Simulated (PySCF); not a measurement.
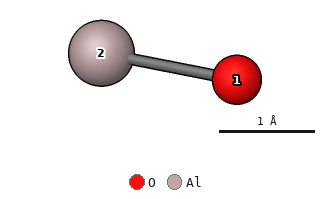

Figure 1. The structure as given in the input (ball-and-stick view, seen at a tilt; atoms are numbered from 1 in the order of the input). Sticks mark near contacts.

# Run report: AlO (charge +1), single-point calculation

The run: single-point calculation of AlO (oxoaluminum), charge +1. Method and program: TPSS/def2-TZVPPD, RKS (PySCF 2.14.0).

The geometry is that of the parent species in another charge or spin state. The geometry comes from this level: PBE0-D4/def2-TZVP.

## Log
```
converged SCF energy = -317.309348913788
E = -317.3093489138 Eh
```

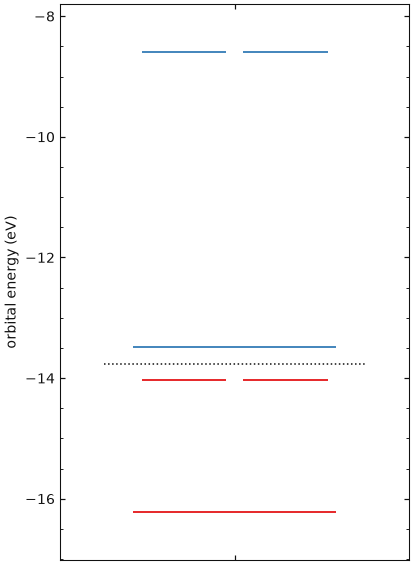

Figure 2. Orbital energies near the frontier; the dotted line parts filled from empty levels, and levels within 0.02 eV of each other stand side by side. Highest filled −14.04 eV, lowest empty −13.48 eV, 0.56 eV apart.

The run was set up as follows.

## Input (calc.py)
```python
from pyscf import gto, dft

mol = gto.Mole()
mol.atom = '''
O        0.000000       0.000000      -0.024920
Al       0.000000       0.000000       1.594970
'''
mol.max_memory = 1860
mol.verbose = 3
mol.basis = 'def2-tzvppd'
mol.charge = 1
mol.build()

ks = dft.RKS(mol)
ks.xc = 'tpss'
ks.grids.level = 5
ks.conv_tol = 1e-10
ks.kernel()
if not ks.converged:
    ks = ks.newton().run(ks.mo_coeff, ks.mo_occ)

etot = ks.e_tot
print('E = %.10f Eh' % etot)
```

Run as:
```bash
OMP_NUM_THREADS=1 python calc.py
```

## Results in brief

- outcome: converged
- total energy: −317.309349 hartree
- basis functions: 88
- HOMO: −14.04 eV
- LUMO: −13.48 eV
- hardware: 1 thread of Arm Neoverse V2, 24 GiB of memory available, shared host
- wall time: 12 s
- peak memory: 0.45 GiB

Also noted for this run: dipole of an ion depends on the origin.
